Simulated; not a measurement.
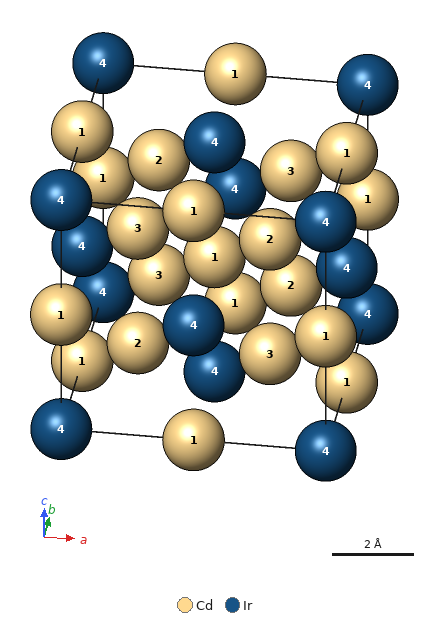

The structure (spheres-only view of the cell 4 times as large as that of the calculation, set on its symmetry axes, seen at an oblique angle; atoms are numbered from 1 in the order of the input).

## Cd₃Ir: single-point calculation

The run: single-point calculation of Cd₃Ir (4 atoms in the cell). Method and program: DFT, PBE, paw_fr, spin-orbit coupling.

The structure was made by swapping elements on the sites of another compound; it need not be a known phase. The run did not end well. Figures and captions count atoms from 1; the log counts them from 0 in places.

**The input**
```yaml
crystal:
  lattice:
    - [0.0, 3.3447973933, 3.3447973933]
    - [3.3447973933, 0.0, 3.3447973933]
    - [3.3447973933, 3.3447973933, 0.0]
  atoms:
    - { symbol: Cd, position: [0.5, 0.5, 0.5] }
    - { symbol: Cd, position: [0.25, 0.25, 0.25] }
    - { symbol: Cd, position: [0.75, 0.75, 0.75] }
    - { symbol: Ir, position: [0.0, 0.0, 0.0] }
basis:
  ecutwfc: 420
kpoints:
  mp_grid: { grid: [12, 12, 12], shift: [0.5, 0.5, 0.5] }
hamiltonian:
  xc: pbe
  pseudopotentials: { kind: paw_fr }
scf:
  occupations: { method: gaussian, width: 0.1 }
output:
  forces: true
  eigenvalues: true
  stress: true
magnetization:
  noncollinear: true
  spin_orbit: true
```

Command:
```bash
dft run input.yaml --threads 1 --pin off --max-ram 2560MiB --backend cpu --events-out ev --progress --plain --runs-dir out
```

**The program's output**
```
Warning: crystal.symmetry: narrowed to the stabiliser of the k-point mesh — unitary ops 48 → 12, anti-unitary 48 → 12; excluded 72 operations that carry a point of the 12×12×12 mesh (shift [0.5, 0.5, 0.5]) off the mesh (the run samples exactly the mesh kpoints.mp_grid names, as under crystal.symmetry.detect: false, and its converged state has the mesh's symmetry, not the crystal's; ε∞, the Born charges and the force constants of a linear response (`dielectric:` by the response, `phonons.method: dfpt`) are averaged over those of the crystal's operations that the state keeps within a tolerance, where `mesh_tensors`, `unaveraged_element` or `gamma_mean_max_change_ev_ang2` stands beside them; a row that `dielectric.field_direction` solves alone is averaged likewise, with nothing beside; a Γ-centred mesh of equal divisions is mapped onto itself by every operation and keeps the whole group, as does a half-shifted one under kpoints.further_shifts: images)
Engine: dft, aarch64-unknown-linux-gnu
Pseudopotentials: kind: paw_fr
Pseudopotential: Cd, paw_fr, valence charge 20, recommended cutoff 420 eV (normal), Cd.paw#standard-fr
Pseudopotential: Ir, paw_fr, valence charge 17, recommended cutoff 420 eV (normal), Ir.paw#standard-fr
Functional definition: PBE
  parameter kappa = 0.804
  parameter beta = 0.06672455060314922
  exchange = pbe_x(kappa = kappa, mu = beta*pi^2/3)
  correlation = pbe_c(beta = beta)
non-collinear run that drives no moment, with spin-orbit: no starting moment large enough to seed its density (crystal.atoms[].spin), no starting occupations that ask for one, no magnetisation constraint and no magnetic field, so the semilocal B_xc is pinned to zero
Crystal: 4 atoms, lattice volume = 74.841 Å³
Basis set: ecut = 420 eV, 1459 PW (Γ), exchange–correlation on 64×64×64 points (8 copies of the dense FFT grid, shifted against one another)
Bands: 94, of which v1, the nominal top of the filled ones, is band 77 counted from 1 (76 counted from 0)
Symmetry: 12 space group operations + 12 with time reversal
k-points: 182 of 1728
Projection manifold: j_resolved (fully-relativistic pseudo-atomic orbitals)
Non-local potential: Cd, projectors of the file, l = 0: 3, l = 1: 4, l = 2: 4, l = 3: 2
Non-local potential: Ir, projectors of the file, l = 0: 3, l = 1: 4, l = 2: 4, l = 3: 2
PAW form: soft (Blöchl's): semilocal exchange-correlation on the pseudo side does not see the compensation charge
PAW one-centre angular grid: Cd, 590 points (default); XC on 64 Gauss nodes
PAW one-centre angular grid: Ir, 590 points (default); XC on 64 Gauss nodes
Initial density: superposition of atomic densities (chi_scale 0.1, normalization cell, long waves kept (reshape's long-wave potential 0.00 eV rms))
Initial wavefunctions: pseudopotential atomic-orbital guess
Functional: x = pbe(κ = 0.804, μ = 0.2195149727645171), c = pbe(β = 0.06672455060314922)
SCF iter   1: F=—  HF=-36738.161581 eV  |F-HF|=—  |Δ(HF+E_count)|=         —  Δρ=2.61e-2  dr2=4.87e-1  dr2_m=0.00e0 (ungated)  ethr=3.10e-3  |M|=0.00e0 ∫|m|=0.00e0 μB  |m|>n=0.0e0 m-floor=0.0e0 τ_xc=0.0e0  β_m=0.30  ⟨swp⟩=6.5  Hψ=37804  notcnv=0  defer=526
preconditioner: auto → Kerker (q_TF=auto, 2.741 Å⁻¹)  [metal: Δε(μ)=0.034 eV  Ē_g=12.161 eV  σ=0.100 eV  W_gap=0.19  n_scr=26 (ndim 8)  ℏωp=28.8 eV  f_vac=0.000  D(μ)=1.57/eV (n_scr^D=14)]
spin=Noncollinear: Kerker preconditioning applied to the charge; magnetization (m_x, m_y, m_z) channels mix plain (no charge-response kernel on spin).
SCF iter   2: F=—  HF=-36738.103323 eV  |F-HF|=—  |Δ(HF+E_count)|=   5.83e-2  Δρ=1.94e-2  dr2=3.17e-1  dr2_m=0.00e0 (ungated)  ethr=6.32e-4  |M|=0.00e0 ∫|m|=0.00e0 μB  |m|>n=0.0e0 m-floor=0.0e0 τ_xc=0.0e0  β_m=0.65  ⟨swp⟩=1.7  Hψ=10204  notcnv=0  defer=816
Error: SIGTERM received: cancelled by the caller after 2 completed SCF iterations
```

**What the run reported**

- outcome: stopped at the time limit
- space group (tolerance 0.01 Å): Fm-3m (225)
- hardware: 1 thread of Arm Neoverse V1, 24 GiB of memory available, shared host
- wall time: 78 s
- peak memory: 1.6 GiB

**What went wrong**

Settings chosen away from the usual ones: hamiltonian.pseudopotentials set to {"kind": "paw_fr"}; magnetization set to {"noncollinear": true, "spin_orbit": true}; kpoints.mp_grid.shift set to [0.5, 0.5, 0.5]. The run was cut off by its time limit, so the output is incomplete. The program warns: the k-point mesh lowers the symmetry that the run can use.
